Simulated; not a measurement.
## Nb2NS2 MXene monolayer in a perpendicular field

Aim: how the Nb2NS2 MXene monolayer screens a field along its normal, and what the field does to its bands. A positive field points along +c.

Program: an electronic-structure code. Level of theory: plane-wave DFT, PBE-D3(BJ), built-in PAW. Results are calculated unless marked as measured.

## (1) Starting point

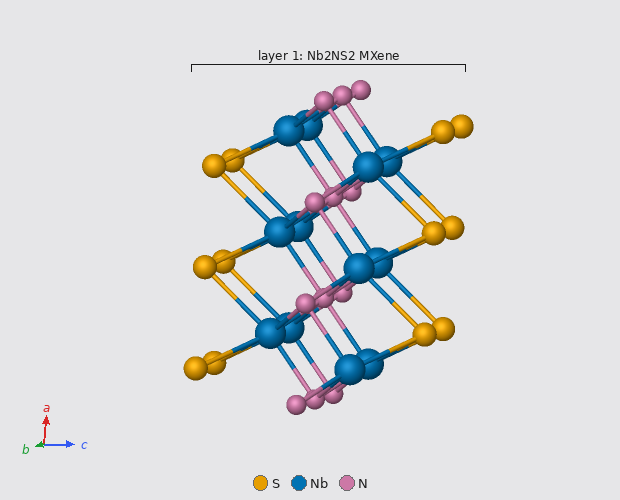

The cell as given, from the side, with the c axis across the page (sulfur orange, niobium blue, nitrogen pink). 3×2×1 cells are drawn. Some periodic images of atoms are drawn too.

The cell holds 5 atoms: 2 S, 2 Nb and 1 N. Cell: a = 3.079 Å, b = 3.079 Å, c = 43.019 Å, α = 90.0°, β = 90.0°, γ = 120.0°. Vacuum lies along c.

## (2) Relaxation

The starting cell is a guess, so the in-plane lattice and the atoms are relaxed first, with the slab cut off from its images along the normal.

Contents of input.yaml:

```yaml
crystal:
  lattice:
    - [3.079076, 0.0, 0.0]
    - [-1.539538, 2.6665580362, 0.0]
    - [0.0, 0.0, 43.0189594073]
  atoms:
    - { symbol: S, position: [0.3333333333, 0.6666666667, 0.4300429451] }
    - { symbol: Nb, position: [0.6666666667, 0.3333333333, 0.4717584671], spin: 1.0 }
    - { symbol: "N", position: [0.0, 0.0, 0.5] }
    - { symbol: Nb, position: [0.3333333333, 0.6666666667, 0.5282415329], spin: 1.0 }
    - { symbol: S, position: [0.6666666667, 0.3333333333, 0.5699570549] }
  periodic: [true, true, false]
magnetization:
  spin_polarized: true
kpoints:
  mp_grid: { grid: [12, 12, 1] }
hamiltonian:
  xc: pbe
  dispersion: d3bj
scf:
  occupations: { method: fermi_dirac, width: 0.05 }
  convergence: { dr2_threshold: 1.0e-09 }
relax:
  f_tol: 0.004
  max_steps: 90
  cell: {}
output:
  write_potential: true
  write_density: true
  volumetric_format: npy
```

Run with:

```console
$ dft run input.yaml --threads 2 --pin off --max-ram 3072MiB --backend cpu --events-out ev --progress --plain --runs-dir out
```

Numbers of over 12 decimals in the logs are rounded to 6 here.

Log:

```text
Warning: relax.cell: scf.convergence.dr2_threshold = 1e-9 eV is looser than the 1.94850445218e-10 eV advised for a relaxation that steers and ends on the stress (1e-10 eV for each atom of the cell: 5, times the square of relax.cell.stress_2d_tol = 0.05 N/m over 16.0 Å (the atoms' height at the walk's start and 5 Å past either face), 3.121e-2 GPa, over a crystal's default 0.05). What an SCF threshold leaves in a stress goes as its square root, and in the free energy as the threshold itself, and one threshold admits the most on a small cell: [figures from the program's tests cut] Set scf.convergence.dr2_threshold to 1.94850445218e-10 eV or tighter. [rest of the remark cut]
Engine: dft, aarch64-unknown-linux-gnu
Pseudopotentials: kind: paw
Pseudopotential: S, paw, valence charge 6, recommended cutoff 420 eV (normal), S.paw
Pseudopotential: Nb, paw, valence charge 13, recommended cutoff 420 eV (normal), Nb.paw
Pseudopotential: N, paw, valence charge 5, recommended cutoff 420 eV (normal), N.paw
Functional definition: PBE
  parameter kappa = 0.804
  parameter beta = 0.066725
  exchange = pbe_x(kappa = kappa, mu = beta*pi^2/3)
  correlation = pbe_c(beta = beta)
Crystal: 5 atoms, lattice volume = 353.209 Å³
Basis set: ecut = 420 eV, 6875 PW (Γ), exchange–correlation on 48×48×576 points (8 copies of the dense FFT grid, shifted against one another)
Bands: 28, of which v1, the nominal top of the filled ones, is band 22 counted from 1 (21 counted from 0)
Symmetry: 12 space group operations
Space group: P-3m1 (ITA 164), of the structure as read, at distance tolerance 7.1e-5 Å
Magnetic group: BNS 164.85 (UNI 1315), of the structure as read, at distance tolerance 7.1e-5 Å
k-points: 19 of 144
Non-local potential: S, projectors of the file, l = 0: 2, l = 1: 2, l = 2: 2
Non-local potential: Nb, projectors of the file, l = 0: 3, l = 1: 2, l = 2: 2, l = 3: 1
Non-local potential: N, projectors of the file, l = 0: 2, l = 1: 2, l = 2: 1
PAW form: soft (Blöchl's): semilocal exchange-correlation on the pseudo side does not see the compensation charge
PAW one-centre angular grid: S, 110 points (default); XC on 64 Gauss nodes
PAW one-centre angular grid: Nb, 590 points (default); XC on 64 Gauss nodes
PAW one-centre angular grid: N, 110 points (default); XC on 64 Gauss nodes
Initial density: superposition of atomic densities (neutral atoms: chi_scale 0, normalization atom)
Starting moments: Σ|m| = 2 μB on 2 of 5 sites
Initial wavefunctions: pseudopotential atomic-orbital guess
Functional: x = pbe(κ = 0.804, μ = 0.219515), c = pbe(β = 0.066725)
SCF iter   1: F=—  HF=-11302.296836 eV  |F-HF|=—  |Δ(HF+E_count)|=         —  Δρ=3.10e-2 (↑3.10e-2 ↓2.62e-2)  dr2=1.48e1  dr2_m=1.36e-1  M=0.724 μB ∫|m|=0.897 μB  β_m=0.30  ethr=3.10e-3  ⟨swp⟩=16.4  Hψ=9049  notcnv=0
Mixer restart at iter 1: flushing history
preconditioner: auto → LDOS  [metal: Δε(μ)=0.027 eV  Ē_g=9.324 eV  σ=0.050 eV  W_gap=0.13  n_scr=26 (ndim 8)  ℏωp=10.3 eV  f_vac=0.768  D(μ)=2.50/eV (n_scr^D=14)]
spin=Collinear: LDOS preconditioning applied to the charge; magnetization (m = ρ↑ − ρ↓) channel mixes plain (no charge-response kernel on spin).
SCF iter   2: F=—  HF=-11300.205154 eV  |F-HF|=—  |Δ(HF+E_count)|=    2.09e0  Δρ=2.00e-2 (↑2.00e-2 ↓1.68e-2)  dr2=6.21e0  dr2_m=7.98e-2  M=0.607 μB ∫|m|=0.781 μB  β_m=0.54  ethr=3.10e-3  ⟨swp⟩=4.0  Hψ=2802  notcnv=0  defer=29
SCF iter   3: F=—  HF=-11299.128046 eV  |F-HF|=—  |Δ(HF+E_count)|=    1.08e0  Δρ=3.33e-3 (↑3.15e-3 ↓3.33e-3)  dr2=8.33e-2  dr2_m=1.30e-2  M=0.302 μB ∫|m|=0.453 μB  β_m=0.60  ethr=3.10e-3  ⟨swp⟩=4.7  Hψ=2883  notcnv=0  defer=29
SCF iter   4: F=—  HF=-11299.199064 eV  |F-HF|=—  |Δ(HF+E_count)|=         —  Δρ=2.38e-3 (↑2.38e-3 ↓2.16e-3)  dr2=7.75e-3  dr2_m=1.44e-2  M=0.071 μB ∫|m|=0.158 μB  β_m=0.60  ethr=1.94e-4  ⟨swp⟩=4.1  Hψ=3146  notcnv=0  defer=24
SCF iter   5: F=—  HF=-11299.200718 eV  |F-HF|=—  |Δ(HF+E_count)|=   1.65e-3  Δρ=1.11e-3 (↑1.11e-3 ↓9.84e-4)  dr2=1.14e-3  dr2_m=3.36e-3  M=0.035 μB ∫|m|=0.090 μB  β_m=0.80  ethr=1.80e-5  ⟨swp⟩=3.9  Hψ=2631  notcnv=0  defer=24
SCF iter   6: F=—  HF=-11299.201710 eV  |F-HF|=—  |Δ(HF+E_count)|=   9.92e-4  Δρ=2.54e-4 (↑1.84e-4 ↓2.54e-4)  dr2=1.74e-4  dr2_m=1.23e-4  M=0.006 μB ∫|m|=0.022 μB  β_m=0.78  ethr=2.64e-6  ⟨swp⟩=3.4  Hψ=2522  notcnv=0  defer=24
SCF iter   7: F=—  HF=-11299.201742 eV  |F-HF|=—  |Δ(HF+E_count)|=   3.13e-5  Δρ=7.06e-5 (↑6.30e-5 ↓7.06e-5)  dr2=4.82e-6  dr2_m=1.36e-5  M=0.001 μB ∫|m|=0.009 μB  β_m=0.89  ethr=4.04e-7  ⟨swp⟩=3.6  Hψ=2470  notcnv=0  defer=24
SCF iter   8: F=—  HF=-11299.201758 eV  |F-HF|=—  |Δ(HF+E_count)|=   1.65e-5  Δρ=1.51e-5 (↑1.51e-5 ↓1.36e-5)  dr2=2.71e-6  dr2_m=3.62e-7  M=-0.000 μB ∫|m|=0.001 μB  β_m=0.86  ethr=1.12e-8  ⟨swp⟩=4.3  Hψ=3068  notcnv=0  defer=24
SCF iter   9: F=—  HF=-11299.201759 eV  |F-HF|=—  |Δ(HF+E_count)|=   1.05e-6  Δρ=4.13e-6 (↑4.13e-6 ↓4.08e-6)  dr2=1.08e-7  dr2_m=4.26e-8  M=-0.000 μB ∫|m|=0.000 μB  β_m=0.91  ethr=6.30e-9  ⟨swp⟩=3.8  Hψ=2411  notcnv=0  defer=24
SCF iter  10: F=—  HF=-11299.201760 eV  |F-HF|=—  |Δ(HF+E_count)|=   3.17e-7  Δρ=1.20e-6 (↑1.07e-6 ↓1.20e-6)  dr2=4.15e-9  dr2_m=3.75e-9  M=-0.000 μB ∫|m|=0.000 μB  β_m=0.96  ethr=2.52e-10  ⟨swp⟩=3.2  Hψ=2480  notcnv=0  defer=24
SCF iter  11: F=—  HF=-11299.201760 eV  |F-HF|=—  |Δ(HF+E_count)|=   3.19e-8  Δρ=2.62e-7 (↑2.62e-7 ↓2.40e-7)  dr2=5.32e-10  dr2_m=1.18e-10  M=-0.000 μB ∫|m|=0.000 μB  β_m=0.92  ethr=9.65e-12  ⟨swp⟩=4.0  Hψ=2856  notcnv=0  defer=24
SCF iter  12: F=-11299.201760 eV  HF=-11299.201760 eV  |F-HF|=7.40e-10  |Δ(HF+E_count)|=   2.16e-9  Δρ=1.07e-7 (↑1.07e-7 ↓9.83e-8)  dr2=1.21e-10  dr2_m=8.24e-12  M=-0.000 μB ∫|m|=0.000 μB  ethr=1.24e-12  ⟨swp⟩=8.9  Hψ=9045  notcnv=0
WARN: the starting moments were not kept: the SCF closed with an absolute magnetisation of 4.7e-6 μB, where they sum to 2 μB in size (2 sites). That is at most 0.1 of that sum. Measured as dr2_m measures the in/out step, that magnetisation stands 2.0e-12 eV from none, at or under the dr2_threshold of 1.0e-9 eV: it is no larger than a step whose dr2_m would equal this threshold. The system may hold no moment; this SCF [...]
SCF 1 converged in 12 iterations: F = -11299.201760 eV  dr2 = 1.21e-10
  greatest PAW one-centre occupation: 0.998 electrons in one spin orbital (limit 2), on the Nb atom at site 3 (counted from 0), in its partial waves of l = 0
[...]
relax step   6: F+E_penalty+E_count = -11299.85427998 eV  Δ(F+E_penalty+E_count) = +7.905e-6 eV  max|allowed force component| = 9.789e-5 eV/Å  Δτ_max = 0.0004 Å  P = +0.000 N/m  Ω = 398.386 Å³  energy of the carried Pulay correction = -7.506e-3 eV  fix = [c, alpha, beta]  reactions: c +0.000 N/m  (6 SCF iters, accepted)
[...]
relax step   7: F+E_penalty+E_count = -11299.86911818 eV  Δ(F+E_penalty+E_count) = -1.484e-2 eV  max|allowed force component| = 2.649e-4 eV/Å  Δτ_max = 0.0000 Å  P = +0.253 N/m  Ω = 398.386 Å³  fix = [c, alpha, beta]  reactions: c +0.000 N/m  stress off target by 2.53e-1 N/m on what of the cell is left free  SCF on the basis re-selected at this cell (its energy is not comparable with the rows above)  (8 SCF iters)
[...]
relax step   8: F+E_penalty+E_count = -11299.86915260 eV  Δ(F+E_penalty+E_count) = -3.441e-5 eV  max|allowed force component| = 2.021e-3 eV/Å  Δτ_max = 0.0023 Å  P = +0.026 N/m  Ω = 399.108 Å³  energy of the carried Pulay correction = -1.094e-4 eV  fix = [c, alpha, beta]  reactions: c +0.000 N/m  (8 SCF iters, accepted)
iter 1 solved again at ethr=2.80e-7 eV; its pass at ethr=3.10e-3 eV (dr2=1.21e-4 eV) is discarded
SCF iter   1: F=—  HF=-11299.869253 eV  |F-HF|=—  |Δ(HF+E_count)|=         —  Δρ=2.10e-6 (↑2.10e-6 ↓2.10e-6)  dr2=7.83e-9  dr2_m=4.68e-12  M=0.000 μB ∫|m|=0.000 μB  β_m=0.65  ethr=2.80e-7  ⟨swp⟩=6.7  Hψ=14260  notcnv=0
eigensolver tolerance schedule: the retry pair's looser diagonalisation over-reported the residual by 15393.26 of it (diagonalisation noise at an unbounded share of the residual, at the tolerance the schedule requests for it); recorded, not acted on — ethr = c·dr2/N_el stays at c = 1.0e-1
preconditioner: auto → Resta (q_TF=auto, 1.882 Å⁻¹)  ε∞=2.4  [insulator: Δε(μ)=0.215 eV  Ē_g=8.274 eV  σ=0.050 eV  W_gap=0.72  n_scr=24 (ndim 8)  ℏωp=9.7 eV  f_vac=0.785  D(μ)=1.26/eV (n_scr^D=10)  ε∞_Penn≈2.4  vacuum switching on, ρ_ref=5.0e-3 e/Å³]
spin=Collinear: Resta preconditioning applied to the charge; magnetization (m = ρ↑ − ρ↓) channel mixes plain (no charge-response kernel on spin).
SCF iter   2: F=—  HF=-11299.869270 eV  |F-HF|=—  |Δ(HF+E_count)|=   1.75e-5  Δρ=9.05e-7 (↑9.05e-7 ↓8.98e-7)  dr2=8.26e-9  dr2_m=1.19e-12  M=-0.000 μB ∫|m|=0.000 μB  β_m=0.43  ethr=1.82e-11  ⟨swp⟩=6.7  Hψ=4914  notcnv=0
SCF iter   3: F=—  HF=-11299.869271 eV  |F-HF|=—  |Δ(HF+E_count)|=   1.47e-6  Δρ=7.27e-7 (↑7.27e-7 ↓7.23e-7)  dr2=1.27e-9  dr2_m=8.72e-13  M=-0.000 μB ∫|m|=0.000 μB  β_m=0.63  ethr=1.82e-11  ⟨swp⟩=2.8  Hψ=1540  notcnv=0
SCF iter   4: F=—  HF=-11299.869277 eV  |F-HF|=—  |Δ(HF+E_count)|=   5.20e-6  Δρ=3.03e-7 (↑3.02e-7 ↓3.03e-7)  dr2=1.25e-9  dr2_m=2.66e-13  M=-0.000 μB ∫|m|=0.000 μB  β_m=0.63  ethr=2.96e-12  ⟨swp⟩=3.6  Hψ=2350  notcnv=0
SCF iter   5: F=-11299.869279 eV  HF=-11299.869279 eV  |F-HF|=4.93e-8  |Δ(HF+E_count)|=   1.90e-6  Δρ=8.58e-8 (↑8.58e-8 ↓8.43e-8)  dr2=2.66e-10  dr2_m=2.71e-14  M=-0.000 μB ∫|m|=0.000 μB  ethr=2.33e-12  ⟨swp⟩=12.8  Hψ=9473  notcnv=0
the starting moments were not kept: the SCF closed with an absolute magnetisation of 2.7e-7 μB, where they sum to 2 μB in size (2 sites). That is at most 0.1 of that sum. Measured as dr2_m measures the in/out step, that magnetisation stands 8.2e-15 eV from none, at or under the dr2_threshold of 1.0e-9 eV: it is no larger than a step whose dr2_m would equal this threshold.
SCF 9 converged in 5 iterations: F = -11299.869279 eV  dr2 = 2.66e-10
relax step   9: F+E_penalty+E_count = -11299.86927863 eV  Δ(F+E_penalty+E_count) = -1.260e-4 eV  max|allowed force component| = 2.027e-3 eV/Å  Δτ_max = 0.0000 Å  P = +0.026 N/m  Ω = 399.108 Å³  fix = [c, alpha, beta]  reactions: c +0.000 N/m  stress off target by 2.61e-2 N/m on what of the cell is left free  SCF on the basis re-selected at this cell (its energy is not comparable with the rows above)  (5 SCF iters)
basis re-selected at this cell: Δ(F+E_penalty+E_count) = -1.260e-4 eV, ΔP = +0.000 N/m vs the last step (what re-selecting the basis moved, of the pressure what is left beyond the Pulay correction that the steps carried, after the strain that the cell walked since its last selection, with what the two solves' SCF thresholds leave and, on support functions, any second-order correction that the steps lacked; it is no m [...]
WARN: The output density's exchange-correlation potential varies sharply where the density is thin. Do not read a vacuum level from v_tot or v_xc, or from such a field of the output density. On a cell that repeats whose density bears no net charge and no dipole along the vacuum's axis use v_es (v_loc + v_h of the components); under efield.dipole_correction with no amplitude use v_es + v_field, which holds any externa [...]
SCF converged after 5 iterations
Magnetization: -0.0000 μB (21.5000 up, 21.5000 down)
Absolute magnetization: 0.0000 μB (∫|ρ↑−ρ↓|, with the PAW one-centre terms)
Spin contamination: 0.0000 ħ² per cell (⟨S²⟩ above its minimum at these occupations)
Per-site moments (μB) at R_I (Å): [(2.3070306175175032e-8, 1.023465), (-3.470846419704938e-8, 0.910407), (5.892025947209489e-8, 0.910407), (-3.47084642049836e-8, 0.910407), (2.3070306165008714e-8, 1.023465)]
Free energy (F): -11299.869279 eV
Harris-Foulkes:  -11299.869279 eV  (|F-HF|=4.93e-8)
Internal energy: -11299.858099 eV  (E = F + TS)
E sigma→0 (E₀):  -11299.863689 eV
Entropy (-TS):   -0.011180 eV (-2.236 meV/atom)
Fermi energy:    -5.396062 eV
--- Per-component energies (eV) ---
  E_band       = -1006.362538
  E_kinetic    = 1136.596255
  E_local      = -159106.867341  (includes V_loc(G=0)·N_el)
  E_nonlocal   = 338.866312
  E_hartree    = 78773.780003
  E_xc         = -607.799473
  E_vxc        = -680.462375  (∫ρ·V_xc dr)
  E_paw        = -7473.266127  (= ΣΔE_a)
  E_vpaw       = -242.058645  (= ΣTr[D̂ρ^β])
  E_aug_tail   = 0.000112  (compensation charges beyond the density's cutoff)
  E_ewald      = 75640.700063
  E_disp       = -1.867902  (pairwise vdW)
  E_smearing   = -0.011180  (= −TS)
  E_closure    = -0.000000  (closes the sum)
  Σ components = -11299.869279   (vs F -11299.869279, Δ=0.00e0)
--- Forces (eV/Å), atoms counted from 1 ---
  atom   1  S      0.00000000     0.00000000    -0.00038398
  atom   2  Nb     0.00000000    -0.00000000    -0.00202682
  atom   3  N      0.00000000    -0.00000000     0.00000000
  atom   4  Nb    -0.00000000     0.00000000     0.00202682
  atom   5  S      0.00000000    -0.00000000     0.00038398
  max |Σ_I F_I| component: 9.25e-18 eV/Å
--- 2D stress c σ (N/m, compression-positive) ---
        0.026140      -0.000000      -0.000000
       -0.000000       0.026140       0.000000
       -0.000000       0.000000       0.000000
  P = ½ c Tr σ = 0.0261 N/m
--- Band table (eV; the first three rows and the last of 38) ---
  k-point 0 ↑: bands = [... 18 lower, -6.7523, -6.7523, -6.1391, -6.1391, -5.7425, -4.6311, -4.2721, -4.2721, ... 2 higher]
  k-point 1 ↑: bands = [... 18 lower, -7.2235, -7.1163, -6.3207, -5.8015, -5.4931, -4.4310, -4.1965, -4.1627, ... 2 higher]
  k-point 2 ↑: bands = [... 18 lower, -7.4096, -7.3477, -6.8654, -5.5157, -5.1397, -4.3498, -3.7152, -3.7024, ... 2 higher]
  k-point 18 ↓: bands = [... 18 lower, -8.8778, -8.8778, -5.4923, -5.4923, -4.9900, -3.2007, -3.2007, -2.7899, ... 2 higher]
  the weakly bound empty levels are not read free of the cell's end (no_gap_told)
--- Relaxed structure (7 steps of the walk, 7 accepted, 2 SCFs on fresh bases) ---
  F+E_penalty+E_count = -11299.86927863 eV   max|allowed force component| = 2.027e-3 eV/Å   (the final SCF, on the basis selected at the relaxed cell)
  cell:  # Å, volume = 399.1084 Å³
    - [3.273032, 0, 0]
    - [-1.636516, 2.834528, 0]
    - [0, 0, 43.0189594073]
  atoms:
    - { symbol: S, position: [0.333333, 0.666667, 0.436120] }
    - { symbol: Nb, position: [0.666667, 0.333333, 0.473494] }
    - { symbol: N, position: [0, 0, 0.5] }
    - { symbol: Nb, position: [0.333333, 0.666667, 0.526506] }
    - { symbol: S, position: [0.666667, 0.333333, 0.563880] }
```

The job ended after 4.5 min (2 threads of Arm Neoverse N1, shared host; peak memory 0.84 GiB).

Relaxation path:

| step | energy less that of the first step (eV) | largest force component (eV/Å) | volume (Å³) |
| --- | --- | --- | --- |
| 1 | 0.0000 | 1.4287 | 353.21 |
| 2 | -0.5686 | 0.5277 | 381.01 |
| 3 | -0.6090 | 0.5465 | 405.52 |
| 4 | -0.6521 | 0.0798 | 399.00 |
| 5 | -0.6525 | 0.0060 | 398.32 |
| 6 | -0.6525 | 0.0001 | 398.39 |
| 7* | -0.6674 | 0.0003 | 398.39 |
| 8 | -0.6674 | 0.0020 | 399.11 |
| 9* | -0.6675 | 0.0020 | 399.11 |

Relaxation steps marked * repeat the geometry before them on a plane-wave basis chosen anew for their cell, so energy and pressure can jump there.

The run keeps the 12 symmetry operations that it works with, so distortions that break them were not tested.

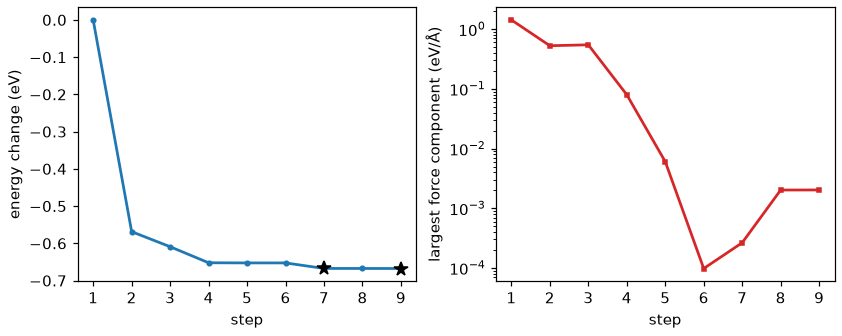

Energy and largest force along the relaxation. Stars mark steps on a basis chosen anew.

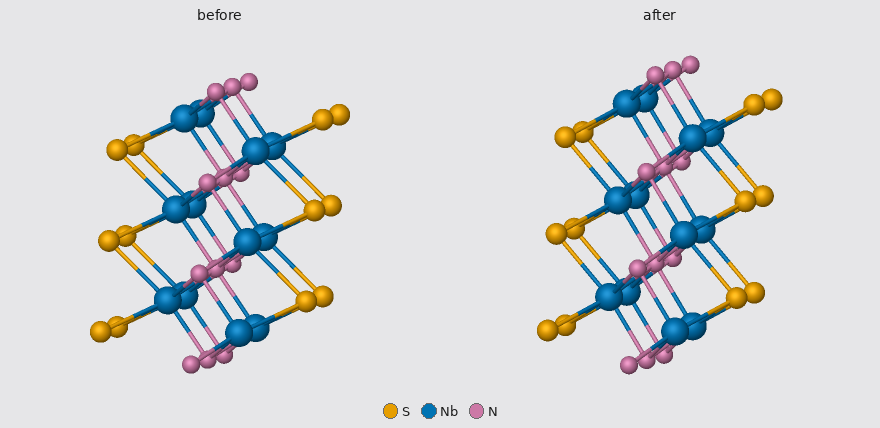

The structure before and after the relaxation, drawn at the same scale.

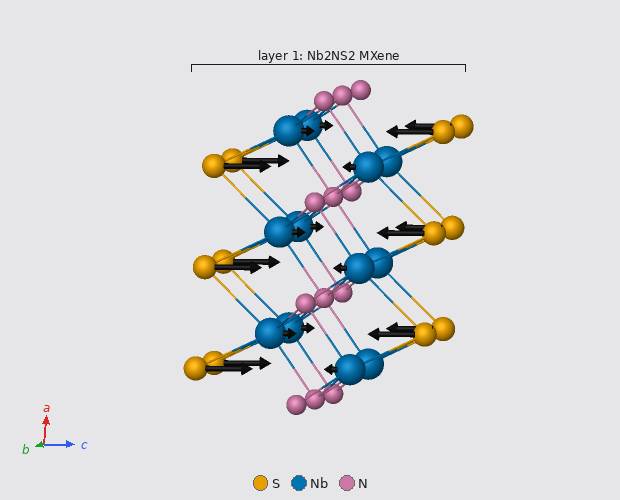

Displacements in the relaxation, exaggerated, measured against the changing cell; the longest in the cell stands for 0.26 Å. 3×2×1 cells are drawn. Some periodic images of atoms are drawn too.

| cell as run | before | after | change |
| --- | --- | --- | --- |
| a (Å) | 3.079 | 3.273 | +6.3 % |
| b (Å) | 3.079 | 3.273 | +6.3 % |

The atoms that moved most (Å, along periodic axes as changes of fractional coordinates times the final cell, across vacuum about the mean position):

| atom | dx | dy | dz | length |
| --- | --- | --- | --- | --- |
| S1 | 0.000 | 0.000 | 0.261 | 0.261 |
| S5 | 0.000 | 0.000 | -0.261 | 0.261 |
| Nb2 | 0.000 | 0.000 | 0.075 | 0.075 |
| Nb4 | 0.000 | 0.000 | -0.075 | 0.075 |

Final coordinates:

```xyz
5
Lattice="3.2730 0.0000 0.0000 -1.6365 2.8345 0.0000 0.0000 0.0000 43.0190" Properties=species:S:1:pos:R:3
S     0.0000    1.8897   18.7614
Nb    1.6365    0.9448   20.3692
N     0.0000    0.0000   21.5095
Nb    0.0000    1.8897   22.6497
S     1.6365    0.9448   24.2575
```

Numbers from this step:

| Property | Result |
| --- | --- |
| energy at zero smearing | -11299.8637 eV |

The lattice constant a goes from 3.079 to 3.273 Å.

[end of part 1 of 2]

[Logs are printed without paths, hosts, clocks, repeated set-up lines and the standing remarks that a program may print on its own settings, such as how far it seeks lower states.]

[Hosts, paths, dates, database ids (printed as entryN), source tags and the programs' standing remarks are cut or masked in the printed files.]

[Maps of the electrostatic potential energy from the program leave out the sawtooth potential of an applied field or a dipole correction, so their vacuum need not be flat; planar profiles and work functions include it.]
